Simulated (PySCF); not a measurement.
Run report: C₂H₃ClF₂, calculation

System: C₂H₃ClF₂.
Method: HF/def2-TZVPP electric field gradients, non-relativistic, gas phase (PySCF 2.14.0).

The geometry comes from this level: PBE0-D3(BJ)/def2-TZVP. Figures and captions count atoms from 1; the log counts them from 0 in places.

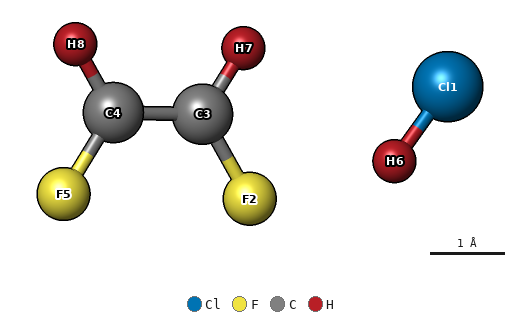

Figure 1. The structure (ball-and-stick view, seen at a tilt; atoms are numbered from 1 in the order of the input). Bond lengths as drawn: Cl–H 1.28 Å, C–C 1.32 Å, C–F 1.33 to 1.34 Å and C–H 1.08 Å.

The input:
```
{"job": {"kind": "efgt", "xc": "HF", "basis": "def2-TZVPP"}, "charge": 0, "multiplicity": 1}
Cl     0.252571    -0.366351    -2.811601
F      0.082668    -0.746140     0.481019
C     -0.129087     0.553908     0.715608
C     -0.296375     1.031039     1.934011
F     -0.269430     0.265778     3.018987
H      0.263234    -1.026235    -1.711960
H     -0.151178     1.171923    -0.171353
H     -0.466973     2.082601     2.122672
```

The first line tells a small driver script what to run in PySCF; the rest is the geometry in Å.

Hardware: 4 threads of Arm Neoverse N1, 98 GiB of memory available, shared host.

Output:
```
final grid: 105064 points
cycle   1  E = -735.8437866368  dE =  5.927e-01  |g| = 6.761e-01  |ddm| = 2.020e+00
cycle   2  E = -735.9243774352  dE = -8.059e-02  |g| = 3.850e-01  |ddm| = 6.643e-01
cycle   3  E = -735.9475115411  dE = -2.313e-02  |g| = 7.027e-02  |ddm| = 2.091e-01
cycle   4  E = -735.9487531295  dE = -1.242e-03  |g| = 1.986e-02  |ddm| = 6.267e-02
cycle   5  E = -735.9488862919  dE = -1.332e-04  |g| = 4.706e-03  |ddm| = 2.475e-02
cycle   6  E = -735.9488995114  dE = -1.322e-05  |g| = 1.405e-03  |ddm| = 9.388e-03
cycle   7  E = -735.9489008044  dE = -1.293e-06  |g| = 3.213e-04  |ddm| = 3.436e-03
cycle   8  E = -735.9489008545  dE = -5.011e-08  |g| = 1.053e-04  |ddm| = 6.434e-04
cycle   9  E = -735.9489008575  dE = -3.051e-09  |g| = 2.575e-05  |ddm| = 8.777e-05
cycle  10  E = -735.9489008578  dE = -2.404e-10  |g| = 6.641e-06  |ddm| = 2.843e-05
converged SCF energy = -735.9489008578

Field-gradient tensors (au): xx yy zz xy xz yz
  0 Cl   -1.80082   -0.29626    2.09708   -0.03378    0.04150   -2.37477
  1 F    -1.26525    2.67928   -1.41403   -0.66999   -0.12232    0.85512
  2 C     0.05318    0.39729   -0.45047   -0.06021    0.02394    0.10342
  3 C     0.07103   -0.11034    0.03930    0.06034    0.06242   -0.39710
  4 F    -1.35141   -0.15223    1.50364   -0.00273    0.09540   -2.18002
  5 H    -0.13437   -0.02463    0.15900   -0.00218    0.00294   -0.17738
  6 H    -0.16724    0.01354    0.15370   -0.01154    0.00389   -0.19690
  7 H    -0.15688    0.27170   -0.11482   -0.07073   -0.01464    0.07017
```

Key numbers:

| quantity | value |
| --- | --- |
| outcome | converged |
| total energy | −735.948901 hartree |
| wall time | 3.3 s (CPU time 4.2 s) |
| peak memory | 1.2 GiB |
